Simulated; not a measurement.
# PdPtSe4: the cost of one run

Method: DFT PBE, scalar-relativistic, plane waves, PAW.

## Step 1: The starting structure

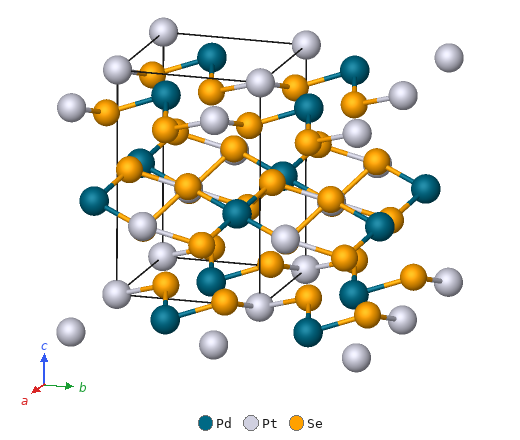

Start, viewed slightly off an axis; palladium blue, platinum light grey, selenium orange. 2×2×1 cells are drawn. Atoms on the faces are drawn again on the opposite ones.

Coordinates:

```xyz
12
Lattice="5.7590 0.0000 0.0000 0.0000 5.9199 0.0000 -0.0931 0.0000 9.1527" Properties=species:S:1:pos:R:3 pbc="T T T"
Pd    2.8329    0.0000    4.5763
Pd    2.8795    2.9599    0.0000
Pt   -0.0466    2.9599    4.5763
Pt    0.0000    0.0000    0.0000
Se    2.2260    5.2093    0.7397
Se    5.0294    3.6799    8.4066
Se    3.4864    2.2493    3.8366
Se    0.5898    0.7200    5.3223
Se    5.0760    5.1999    3.8303
Se    2.1795    3.6705    5.3160
Se    0.6364    2.2400    0.7460
Se    3.4398    0.7106    8.4129
```

The start is the relaxed end of an invented cell (made as: elements ordered on the sites of the PdSe2 type, Pt/Pd on Pd (P2_1/c, No. 14)), taken up again for a closer look.

## Step 2: Probe: one point on a coarse mesh

The input, input.yaml:

```yaml
crystal:
  lattice:
    - [5.7590067, 0.0, 0.0]
    - [0.0, 5.9198771, 0.0]
    - [-0.093147, 0.0, 9.1526591]
  atoms:
    - { symbol: Pd, position: [0.5, 0.0, 0.5] }
    - { symbol: Pd, position: [0.5, 0.5, 0.0] }
    - { symbol: Pt, position: [0.0, 0.5, 0.5] }
    - { symbol: Pt, position: [0.0, 0.0, 0.0] }
    - { symbol: Se, position: [0.387839, 0.879962, 0.08082] }
    - { symbol: Se, position: [0.888173, 0.621622, 0.918492] }
    - { symbol: Se, position: [0.612161, 0.379962, 0.41918] }
    - { symbol: Se, position: [0.111827, 0.121622, 0.581508] }
    - { symbol: Se, position: [0.888173, 0.878378, 0.418492] }
    - { symbol: Se, position: [0.387839, 0.620038, 0.58082] }
    - { symbol: Se, position: [0.111827, 0.378378, 0.081508] }
    - { symbol: Se, position: [0.612161, 0.120038, 0.91918] }
basis:
  ecutwfc: 420
kpoints:
  mp_grid: { grid: [4, 4, 2] }
hamiltonian:
  xc: pbe
scf:
  occupations: { method: gaussian, width: 0.1 }
  lower_state_search: "off"
output:
  forces: true
  stress: true
  eigenvalues: true
```

The run is started by

```console
$ dft run input.yaml --threads 4 --pin off --max-ram 8192MiB --backend cpu --events-out ev --progress --plain --runs-dir out
```

What time and memory should one allow on 4 threads of Intel Xeon Platinum 8375C at 2.90GHz (Ice Lake), shared host?

About 7.1 s, with a peak of 1.3 GiB.
